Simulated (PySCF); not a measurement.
# Single-point calculation of SiPH$_{5}$Br (charge +2)

System: SiPH$_{5}$Br, charge +2, multiplicity 2.
Method: HF/pc-2, UHF (PySCF 2.14.0).

The geometry is that of the parent species in another charge or spin state. The geometry comes from this level: GFN2-xTB.

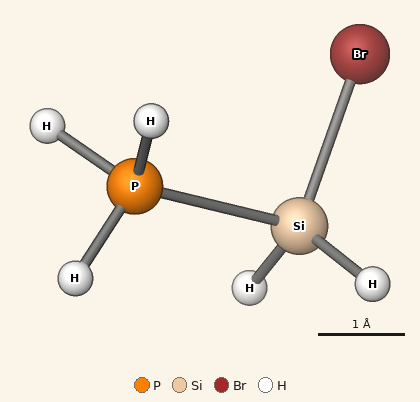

Fig. 1: The structure as given in the input (ball-and-stick view, seen at a tilt).

## Summary

```json
{"quantity": "outcome", "value": "converged"}
{"quantity": "total energy", "value": "−3204.298023 hartree"}
{"quantity": "basis functions", "value": "181"}
{"quantity": "⟨S²⟩", "value": "0.761"}
{"quantity": "hardware", "value": "1 thread of Arm Neoverse V1, 24 GiB of memory available, shared host"}
{"quantity": "wall time", "value": "48 s"}
{"quantity": "peak memory", "value": "1.2 GiB"}
```

Also noted for this run: dipole of an ion depends on the origin; the logged alpha LUMO, the gap or both are in doubt.

## Input file (input.py)
```python
from pyscf import gto, scf

system = gto.Mole()
system.atom = '''
P     -1.161596     1.580491    -0.588839
Si     1.048722    -2.129759     0.559340
Br     4.586328    -0.626350     2.072708
H     -3.537813     1.296636    -1.606759
H     -0.043501     3.125550    -2.359096
H     -1.636163     3.297345     1.308805
H     -0.601953    -3.175723     2.486861
H      1.345995    -3.368210    -1.873021
'''
system.verbose = 4
system.max_memory = 1860
system.spin = 1
system.charge = 2
system.basis = 'pc-2'
system.unit = 'bohr'
system.build()

mf = scf.UHF(system)
mf.conv_tol = 1e-10
mf.kernel()
if not mf.converged:
    mf = mf.newton().run(mf.mo_coeff, mf.mo_occ)

e_final = mf.e_tot
print('E = %.10f Eh' % e_final)
```

Launched with:
```bash
OMP_NUM_THREADS=1 python input.py
```

## Output
```
PySCF version 2.14.0

[INPUT] num. atoms = 8
[INPUT] num. electrons = 67
[INPUT] charge = 2
[INPUT] spin (= nelec alpha-beta = 2S) = 1
[INPUT] symmetry False subgroup None
[INPUT] Mole.unit = bohr
[INPUT] Symbol           X                Y                Z      unit          X                Y                Z       unit  Magmom
[INPUT]  1 P     -0.614690131496   0.836359819264  -0.311600179701 AA   -1.161596000000   1.580491000000  -0.588839000000 Bohr   0.0
[INPUT]  2 Si     0.554959782990  -1.127019927552   0.295989981156 AA    1.048722000000  -2.129759000000   0.559340000000 Bohr   0.0
[INPUT]  3 Br     2.426980259404  -0.331450146060   1.096829838492 AA    4.586328000000  -0.626350000000   2.072708000000 Bohr   0.0
[INPUT]  4 H     -1.872130016097   0.686150222058  -0.850260246241 AA   -3.537813000000   1.296636000000  -1.606759000000 Bohr   0.0
[INPUT]  5 H     -0.023019737852   1.653969831591  -1.248379841573 AA   -0.043501000000   3.125550000000  -2.359096000000 Bohr   0.0
[INPUT]  6 H     -0.865820172951   1.744879830541   0.692589779538 AA   -1.636163000000   3.297345000000   1.308805000000 Bohr   0.0
[INPUT]  7 H     -0.318539809645  -1.680520239794   1.315990167926 AA   -0.601953000000  -3.175723000000   2.486861000000 Bohr   0.0
[INPUT]  8 H      0.712269880012  -1.782379973593  -0.991160028775 AA    1.345995000000  -3.368210000000  -1.873021000000 Bohr   0.0

nuclear repulsion = 310.679910054523
number of shells = 27
number of NR pGTOs = 312
number of NR cGTOs = 181
basis = pc-2
ecp = {}

******** <class 'pyscf.scf.uhf.UHF'> ********
method = UHF
initial guess = minao
damping factor = 0
level_shift factor = 0
DIIS = <class 'pyscf.scf.diis.CDIIS'>
diis_start_cycle = 1
diis_space = 8
diis_damp = 0
SCF conv_tol = 1e-10
SCF conv_tol_grad = None
SCF max_cycles = 50
direct_scf = True
direct_scf_tol = 1e-13
number electrons alpha = 34  beta = 33
Set gradient conv threshold to 1e-05
init E= -3203.99977462757
  alpha nocc = 34  HOMO = -0.343136643880786  LUMO = 0.0324765281801751
  beta  nocc = 33  HOMO = -0.367419106209031  LUMO = -0.343136643880786

WARN: HOMO -0.343136643880786 >= LUMO -0.343136643880786

cycle= 1 E= -3204.07216376623  delta_E= -0.0724  |g|= 0.452  |ddm|= 5.46
  alpha nocc = 34  HOMO = -0.841036587926702  LUMO = -0.385612904275484
  beta  nocc = 33  HOMO = -0.830841435804409  LUMO = -0.651153157310365
  HOMO = -0.830841435804  LUMO = -0.65115315731  gap/eV = 4.88957
cycle= 2 E= -3204.2340575605  delta_E= -0.162  |g|= 0.241  |ddm|= 0.644
  alpha nocc = 34  HOMO = -0.863754713382782  LUMO = -0.297228384631335
  beta  nocc = 33  HOMO = -0.834639344153317  LUMO = -0.574436924857782
  HOMO = -0.834639344153  LUMO = -0.574436924858  gap/eV = 7.08047
cycle= 3 E= -3204.27378756084  delta_E= -0.0397  |g|= 0.0697  |ddm|= 0.268
  alpha nocc = 34  HOMO = -0.859669907739036  LUMO = -0.287993723452214
  beta  nocc = 33  HOMO = -0.841566777508932  LUMO = -0.531522536261384
  HOMO = -0.841566777509  LUMO = -0.531522536261  gap/eV = 8.43673
cycle= 4 E= -3204.2862294465  delta_E= -0.0124  |g|= 0.0493  |ddm|= 0.133
  alpha nocc = 34  HOMO = -0.868371485116304  LUMO = -0.286523664617008
  beta  nocc = 33  HOMO = -0.850812186009863  LUMO = -0.513636191484334
  HOMO = -0.85081218601  LUMO = -0.513636191484  gap/eV = 9.17503
cycle= 5 E= -3204.29310970532  delta_E= -0.00688  |g|= 0.0297  |ddm|= 0.0972
  alpha nocc = 34  HOMO = -0.872984683179862  LUMO = -0.287457376709629
  beta  nocc = 33  HOMO = -0.857642012617881  LUMO = -0.494215315525306
  HOMO = -0.857642012618  LUMO = -0.494215315525  gap/eV = 9.88934
cycle= 6 E= -3204.2973203163  delta_E= -0.00421  |g|= 0.0116  |ddm|= 0.11
  alpha nocc = 34  HOMO = -0.8697234843889  LUMO = -0.286372050326282
  beta  nocc = 33  HOMO = -0.85703624025877  LUMO = -0.496506628371709
  HOMO = -0.857036240259  LUMO = -0.496506628372  gap/eV = 9.81051
cycle= 7 E= -3204.29780184561  delta_E= -0.000482  |g|= 0.00727  |ddm|= 0.0327
  alpha nocc = 34  HOMO = -0.86604425509206  LUMO = -0.286056026428643
  beta  nocc = 33  HOMO = -0.859448569352479  LUMO = -0.493424102762212
  HOMO = -0.859448569352  LUMO = -0.493424102762  gap/eV = 9.96003
cycle= 8 E= -3204.29797864578  delta_E= -0.000177  |g|= 0.00327  |ddm|= 0.028
  alpha nocc = 34  HOMO = -0.865932667912471  LUMO = -0.285744986991389
  beta  nocc = 33  HOMO = -0.859110744238401  LUMO = -0.494077509911005
  HOMO = -0.859110744238  LUMO = -0.494077509911  gap/eV = 9.93306
cycle= 9 E= -3204.29800908153  delta_E= -3.04e-05  |g|= 0.00163  |ddm|= 0.0101
  alpha nocc = 34  HOMO = -0.865522576845817  LUMO = -0.285719527379516
  beta  nocc = 33  HOMO = -0.8594144085266  LUMO = -0.49376154566443
  HOMO = -0.859414408527  LUMO = -0.493761545664  gap/eV = 9.94992
cycle= 10 E= -3204.29801916259  delta_E= -1.01e-05  |g|= 0.000731  |ddm|= 0.00669
  alpha nocc = 34  HOMO = -0.865534507102244  LUMO = -0.285746558772651
  beta  nocc = 33  HOMO = -0.859476333965928  LUMO = -0.493727179151886
  HOMO = -0.859476333966  LUMO = -0.493727179152  gap/eV = 9.95254
cycle= 11 E= -3204.29802150572  delta_E= -2.34e-06  |g|= 0.000415  |ddm|= 0.00273
  alpha nocc = 34  HOMO = -0.86556950242576  LUMO = -0.285764783125781
  beta  nocc = 33  HOMO = -0.859442226639343  LUMO = -0.493815916313093
  HOMO = -0.859442226639  LUMO = -0.493815916313  gap/eV = 9.94920
cycle= 12 E= -3204.29802237962  delta_E= -8.74e-07  |g|= 0.000281  |ddm|= 0.00136
  alpha nocc = 34  HOMO = -0.865529816446904  LUMO = -0.285769360096765
  beta  nocc = 33  HOMO = -0.859454471615351  LUMO = -0.493743920927024
  HOMO = -0.859454471615  LUMO = -0.493743920927  gap/eV = 9.95149
cycle= 13 E= -3204.29802294845  delta_E= -5.69e-07  |g|= 0.000108  |ddm|= 0.00158
  alpha nocc = 34  HOMO = -0.865520286467126  LUMO = -0.285770577351208
  beta  nocc = 33  HOMO = -0.859449481158587  LUMO = -0.49374746983888
  HOMO = -0.859449481159  LUMO = -0.493747469839  gap/eV = 9.95126
cycle= 14 E= -3204.29802302867  delta_E= -8.02e-08  |g|= 3.6e-05  |ddm|= 0.000674
  alpha nocc = 34  HOMO = -0.865524232239735  LUMO = -0.285774865579832
  beta  nocc = 33  HOMO = -0.859452748082255  LUMO = -0.493750534317865
  HOMO = -0.859452748082  LUMO = -0.493750534318  gap/eV = 9.95126
cycle= 15 E= -3204.29802303361  delta_E= -4.94e-09  |g|= 1.71e-05  |ddm|= 0.000143
  alpha nocc = 34  HOMO = -0.865521309232159  LUMO = -0.285774713169999
  beta  nocc = 33  HOMO = -0.85945302282165  LUMO = -0.493749733572241
  HOMO = -0.859453022822  LUMO = -0.493749733572  gap/eV = 9.95129
cycle= 16 E= -3204.29802303447  delta_E= -8.63e-10  |g|= 1.08e-05  |ddm|= 4.36e-05
  alpha nocc = 34  HOMO = -0.86552124922569  LUMO = -0.285775328960227
  beta  nocc = 33  HOMO = -0.859453073778655  LUMO = -0.493749410958682
  HOMO = -0.859453073779  LUMO = -0.493749410959  gap/eV = 9.95130
cycle= 17 E= -3204.29802303505  delta_E= -5.77e-10  |g|= 8.17e-06  |ddm|= 3.41e-05
  alpha nocc = 34  HOMO = -0.865520278417258  LUMO = -0.285775116162853
  beta  nocc = 33  HOMO = -0.859453100621735  LUMO = -0.49374924856437
  HOMO = -0.859453100622  LUMO = -0.493749248564  gap/eV = 9.95131
cycle= 18 E= -3204.29802303549  delta_E= -4.44e-10  |g|= 7.81e-06  |ddm|= 2.54e-05
  alpha nocc = 34  HOMO = -0.865520297365561  LUMO = -0.285775131152967
  beta  nocc = 33  HOMO = -0.859453111656815  LUMO = -0.493749375560654
  HOMO = -0.859453111657  LUMO = -0.493749375561  gap/eV = 9.95131
cycle= 19 E= -3204.29802303577  delta_E= -2.81e-10  |g|= 7.82e-06  |ddm|= 1.66e-05
  alpha nocc = 34  HOMO = -0.865520295010773  LUMO = -0.285775126076352
  beta  nocc = 33  HOMO = -0.859453106640665  LUMO = -0.493749360165864
  HOMO = -0.859453106641  LUMO = -0.493749360166  gap/eV = 9.95131
cycle= 20 E= -3204.29802303575  delta_E= 2.36e-11  |g|= 7.81e-06  |ddm|= 2.1e-06
  alpha nocc = 34  HOMO = -0.86552029114429  LUMO = -0.285775138564507
  beta  nocc = 33  HOMO = -0.859453110878064  LUMO = -0.493749377047092
  HOMO = -0.859453110878  LUMO = -0.493749377047  gap/eV = 9.95131
```

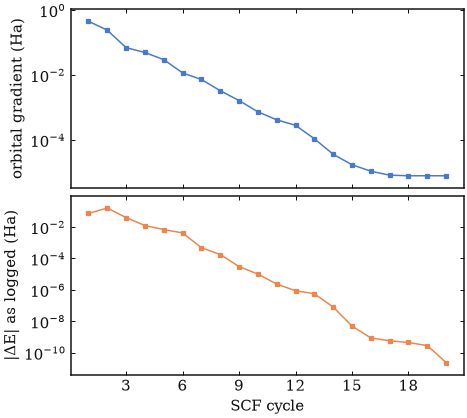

Fig. 2: Convergence of the self-consistent field: orbital gradient and size of the energy change against the SCF cycle. The residual falls almost steadily, with no more than small rises.

```
Extra cycle  E= -3204.29802303599  delta_E= -2.37e-10  |g|= 7.85e-06  |ddm|= 1.38e-05
converged SCF energy = -3204.29802303599  <S^2> = 0.76085862  2S+1 = 2.0108293
E = -3204.2980230360 Eh
```
